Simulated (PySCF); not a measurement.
```yaml
atoms:
  - { symbol: O, position_ang: [2.7158, 1.2318, -0.6726] }
  - { symbol: C, position_ang: [2.0756, 0.2030, -0.7295] }
  - { symbol: N, position_ang: [0.7962, 0.0767, -0.3411] }
  - { symbol: C, position_ang: [0.0478, 1.1881, 0.2277] }
  - { symbol: C, position_ang: [-1.3536, 0.6142, 0.4090] }
  - { symbol: C, position_ang: [-1.1029, -0.8796, 0.5971] }
  - { symbol: C, position_ang: [0.0249, -1.1541, -0.3874] }
  - { symbol: H, position_ang: [2.4996, -0.7443, -1.1150] }
  - { symbol: H, position_ang: [0.4962, 1.4885, 1.1806] }
  - { symbol: H, position_ang: [0.0844, 2.0555, -0.4338] }
  - { symbol: H, position_ang: [-1.8832, 1.0707, 1.2455] }
  - { symbol: H, position_ang: [-1.9490, 0.7823, -0.4928] }
  - { symbol: H, position_ang: [-0.7603, -1.0765, 1.6168] }
  - { symbol: H, position_ang: [-1.9824, -1.4960, 0.4092] }
  - { symbol: H, position_ang: [-0.3769, -1.3306, -1.3932] }
  - { symbol: H, position_ang: [0.6385, -2.0142, -0.1122] }
```

Geometry: PBE0-D3(BJ)/def2-TZVP.

These are results of PBE0/pcSseg-2, SCF density, gas phase, non-relativistic (PySCF), not measurements.

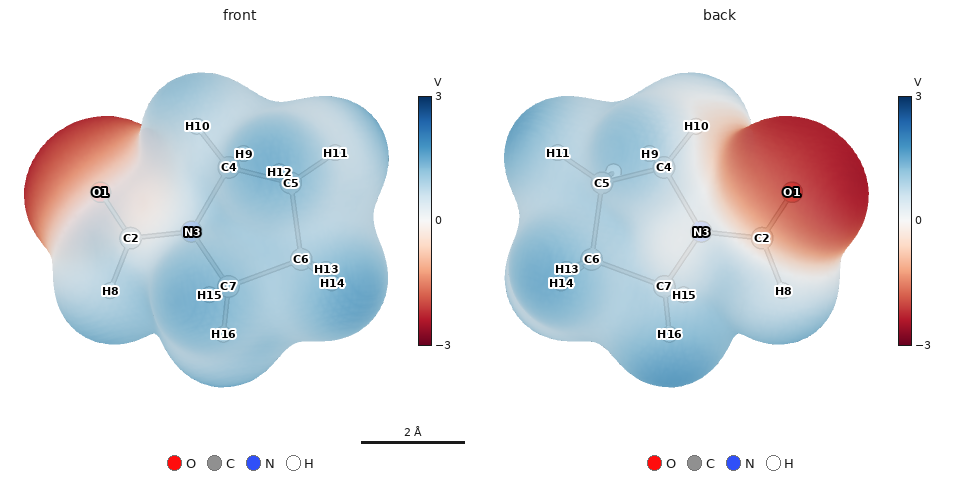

C5H9NO (SMILES O=CN1CCCC1). The molecular electrostatic potential painted on the density surface at 0.004 e/bohr³, seen from the front and from behind; the colour scale runs from red (negative) to blue (positive).

Describe the electrostatic potential map.

Answer. The most negative region (about −2.4 V) lies over O1, the most positive (about +1.6 V) over H14 and H16. O1 is a likely acceptor of a hydrogen bond.

What dipole moment does the calculation give?

Answer. Its dipole moment is 4.61 D.

Run time: the PBE0/pcSseg-2 NMR shielding run behind this (16 atoms in its input) needed 56 s on one thread of Intel Xeon 6975P-C, with a peak memory of 1.7 GiB. The host was shared with other jobs, which can slow a run.
